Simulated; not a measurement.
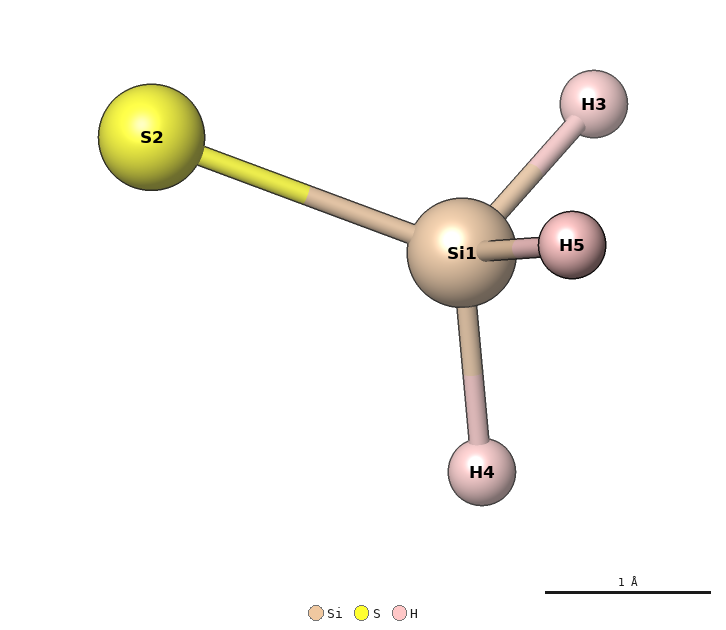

Simulated data, not a measurement (program: the program).

Orthographic view. Depth is shown by fading: the farther an atom, the more it takes the colour of the background. State: neutral, doublet. Geometry: atoms displaced at random (about 0.06 Å) from a stationary point of PBE0-D4.

Give the geometry as a Z-matrix, atoms in numerical order, with these reference atoms: 2 to 1; 3 to 1, 2; 4 to 1, 3, 2; 5 to 1, 4, 3.

```
Si 
S    1   2.044
H    1   1.510   2   112.4
H    1   1.432   3   107.7   2   130.6
H    1   1.525   4   107.9   3  -114.4
```

Cost: the PBE-D4/def2-TZVPP run behind this (5 atoms in its input) took 8 s (wall time) on 2 threads (processor not recorded). The program was a development build.
